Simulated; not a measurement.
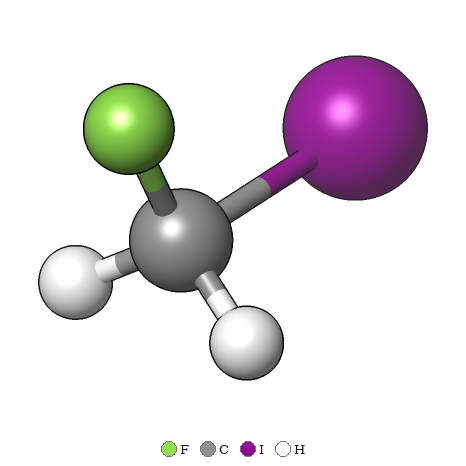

The picture shows the input geometry.

Input file:

```yaml
crystal:
  periodic: [false, false, false]
  atoms:
    - {symbol: F, position_ang: [1.196254, 0.710859, -0.175539]}
    - {symbol: C, position_ang: [0.160617, -0.114144, 0.103400]}
    - {symbol: I, position_ang: [-1.632294, 0.547931, -0.864187]}
    - {symbol: H, position_ang: [0.368116, -1.111996, -0.277239]}
    - {symbol: H, position_ang: [-0.042693, -0.106249, 1.172163]}
basis:
  gaussian: {orbitals: def2-SVP}
hamiltonian: {xc: {name: revPBE}, dispersion: d4}
md: {timestep: 1 fs, n_steps: 30, ensemble: nve, temperature: 300, initial_velocities: maxwell_boltzmann, seed: 578}
```

Command:

```sh
dft run in.yaml --threads 2 --pin off --events-out ev --progress --plain --max-ram 32768MiB --backend cpu
```

What the program printed (its end):

```
mean field -11883.77159725 eV, -436.7205510891 hartree, gradient 1.4e-5 eV, S^2 0.000000; 1 other end points of the search recorded, 0 dependent functions left out
the calculation of the forces begins
reference -11883.77162633 eV, -436.7205521580 hartree; 21, 21 occupied and 43, 43 virtual orbitals, 738 factors
md step    30: t =    30.00 fs  T =   189.4 K  F+E_penalty+E_count = -11884.01234770 eV  E_kin = 0.073428 eV  conserved = -11883.93891965 eV  (25 SCF iters, 3 dispersion substeps)
Total energy: -11884.01237679 eV, -436.7293995742 hartree
Atom 0 at     1.232245     0.711333    -0.168306 Å, force     0.387902     0.108635     0.230727 eV/Å
Atom 1 at     0.238234    -0.132141     0.145957 Å, force    -0.961370     0.832734    -0.279128 eV/Å
Atom 2 at    -1.645538     0.550496    -0.870021 Å, force     0.219775    -0.163398     0.246486 eV/Å
Atom 3 at     0.388335    -1.121666    -0.222001 Å, force     0.388158    -1.302574    -0.869509 eV/Å
Atom 4 at     0.001240    -0.214038     1.207952 Å, force    -0.034465     0.524603     0.671423 eV/Å
Dipole moment:     0.099963    -0.273712     0.215523 e Å
```

The calculation finished and met its thresholds.

The calculation behind this (5 atoms in its input) took 52 s (wall time) on 2 threads (processor not recorded). The program was a development build.
